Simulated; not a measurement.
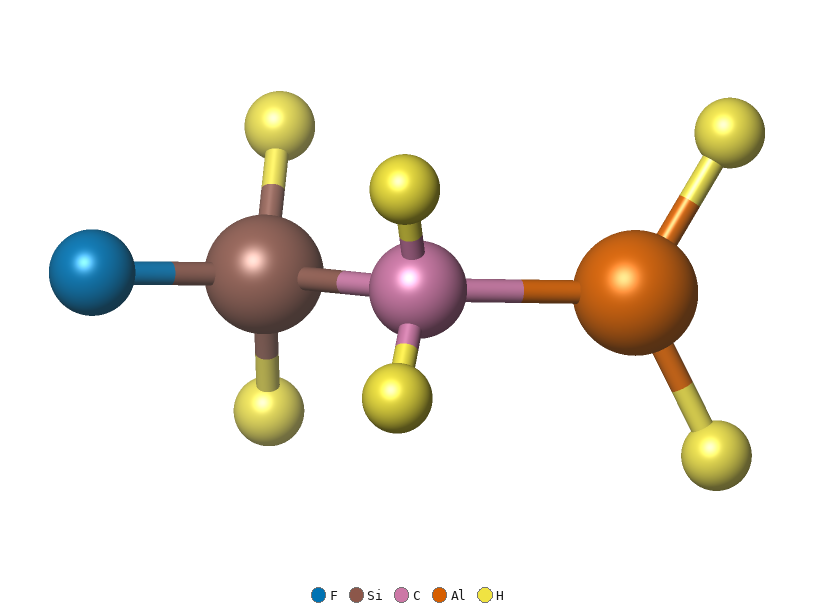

The picture shows the input geometry.

Input:

```yaml
crystal:
  periodic: [false, false, false]
  atoms:
    - {symbol: F, position_ang: [-2.002304, -1.318438, -1.438247]}
    - {symbol: Si, position_ang: [-1.165831, -0.086818, -0.840227]}
    - {symbol: C, position_ang: [0.254093, -0.673735, 0.173970]}
    - {symbol: Al, position_ang: [1.381580, 0.699807, 0.986188]}
    - {symbol: H, position_ang: [-0.699453, 0.718196, -1.998547]}
    - {symbol: H, position_ang: [-2.111302, 0.717614, -0.023773]}
    - {symbol: H, position_ang: [-0.145681, -1.301631, 0.979704]}
    - {symbol: H, position_ang: [0.890589, -1.293943, -0.469311]}
    - {symbol: H, position_ang: [1.050665, 1.225223, 2.445393]}
    - {symbol: H, position_ang: [2.630845, 1.262725, 0.187950]}
basis:
  gaussian: {orbitals: def2-SVP}
hamiltonian: {xc: {name: PBE}}
md: {timestep: 0.5 fs, n_steps: 20, ensemble: nve, temperature: 700, initial_velocities: maxwell_boltzmann, seed: 905}
```

Command:

```sh
dft run in.yaml --threads 2 --pin off --events-out ev --progress --plain --max-ram 4352MiB
```

Result (its end):

```
mean field -18307.18595530 eV, -672.7766748008 hartree, gradient 1.3e-5 eV, S^2 0.000000; 0 other end points of the search recorded, 0 dependent functions left out
the calculation of the forces begins
reference -18307.18599788 eV, -672.7766763658 hartree; 24, 24 occupied and 70, 70 virtual orbitals, 1043 factors
md step    18: t =     9.00 fs  T =   320.9 K  F+E_penalty+E_count = -18307.18595530 eV  E_kin = 0.331857 eV  conserved = -18306.85409797 eV  (28 SCF iters)
these checks for a lower state are left out or cut short: starts, cluster_reference, orbital_swaps, neighbouring_geometries, increment
1043 factors; their error is unknown
mean field -18307.21136800 eV, -672.7776087003 hartree, gradient 1.3e-5 eV, S^2 0.000000; 0 other end points of the search recorded, 0 dependent functions left out
the calculation of the forces begins
reference -18307.21141051 eV, -672.7776102626 hartree; 24, 24 occupied and 70, 70 virtual orbitals, 1043 factors
md step    19: t =     9.50 fs  T =   345.5 K  F+E_penalty+E_count = -18307.21136800 eV  E_kin = 0.357279 eV  conserved = -18306.85408869 eV  (28 SCF iters)
these checks for a lower state are left out or cut short: starts, cluster_reference, orbital_swaps, neighbouring_geometries, increment
1043 factors; their error is unknown
mean field -18307.23284757 eV, -672.7783980602 hartree, gradient 1.3e-5 eV, S^2 0.000000; 0 other end points of the search recorded, 0 dependent functions left out
the calculation of the forces begins
reference -18307.23289001 eV, -672.7783996199 hartree; 24, 24 occupied and 70, 70 virtual orbitals, 1043 factors
1043 factors; their error is unknown
mean field -18307.23284757 eV, -672.7783980602 hartree, gradient 1.2e-5 eV, S^2 0.000000; 1 other end points of the search recorded, 0 dependent functions left out
the calculation of the forces begins
reference -18307.23289001 eV, -672.7783996199 hartree; 24, 24 occupied and 70, 70 virtual orbitals, 1043 factors
md step    20: t =    10.00 fs  T =   366.3 K  F+E_penalty+E_count = -18307.23284757 eV  E_kin = 0.378798 eV  conserved = -18306.85404953 eV  (26 SCF iters)
Total energy: -18307.23289001 eV, -672.7783996199 hartree
Atom 0 at    -1.987555    -1.327482    -1.398539 Å, force    -1.282012    -2.107361    -1.345888 eV/Å
Atom 1 at    -1.178781    -0.089732    -0.872294 Å, force     1.472097     1.876232     1.404412 eV/Å
Atom 2 at     0.236341    -0.608377     0.186357 Å, force     0.159814    -0.458274    -0.893677 eV/Å
Atom 3 at     1.385001     0.688328     0.979607 Å, force     0.451011     0.283775     0.920089 eV/Å
Atom 4 at    -0.622702     0.840005    -1.874947 Å, force    -0.022395     0.070403    -0.769791 eV/Å
Atom 5 at    -2.126433     0.675955    -0.059144 Å, force    -0.530561     0.416810     0.387306 eV/Å
Atom 6 at    -0.102427    -1.386882     0.854084 Å, force    -0.640758    -0.322479     1.259319 eV/Å
Atom 7 at     0.933935    -1.220808    -0.399297 Å, force     0.442492    -0.044273    -0.893655 eV/Å
Atom 8 at     0.988538     1.013550     2.511216 Å, force     0.215607     0.255172    -0.121565 eV/Å
Atom 9 at     2.747554     1.186497     0.263105 Å, force    -0.265296     0.029996     0.053450 eV/Å
Dipole moment:     0.175273    -0.003743    -0.010216 e Å
```

Self-consistency was reached.

Time and hardware: the run behind this (10 atoms in its input) took 33 s (wall time) on 2 threads of Arm Neoverse V1. The host was shared, so the time is rough. The program was a development build.
